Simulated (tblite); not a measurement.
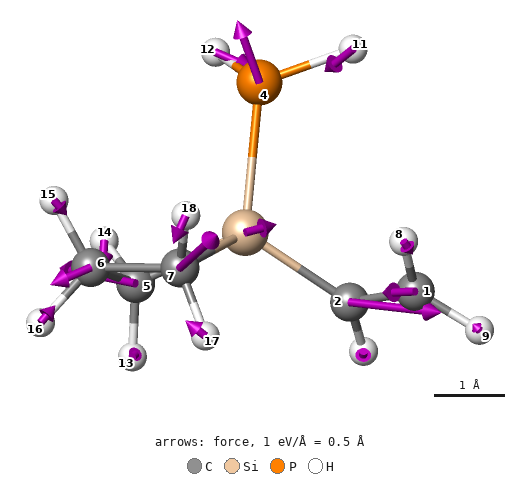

Starting geometry of C5H11PSi with the computed forces as purple arrows. The picture is a ball-and-stick view, seen at a tilt.

Level of theory: GFN2-xTB geometry optimisation, gas phase (tblite). 

Question: What follows when this structure is relaxed?

Answer: It isn't relaxed: the largest force vector, on a C atom, is 3.16 eV/Å. The final displacements have little in common with the starting forces (cosine between the two patterns 0.16). Over 207 geometry steps the energy falls by 117.4 kJ/mol. The atom that moves furthest after the best rigid fit is an H atom (1.92 Å). Largest moves by element: H 1.92 Å, C 0.82 Å, Si 0.33 Å, P 0.24 Å. Some distances before and after: C–Si 1.838 → 1.920 Å, C–Si 1.819 → 1.895 Å, P–Si 2.184 → 2.255 Å, H–P 1.435 → 1.383 Å. Among the angles between lasting bonds that change: Si–P–H 114.8° → 93.7°, H–P–H 109.4° → 92.6°, Si–P–H 109.1° → 93.6°. Among other motions, torsion angles change about C–Si by about 70°, C–C by about 40°, C–C by about 40°.

Run time: the GFN2-xTB geometry optimisation behind this (18 atoms in its input) took 2.9 s on one thread of Arm Neoverse N1, with a peak memory of 0.18 GiB. The host was shared, so the time is rough.
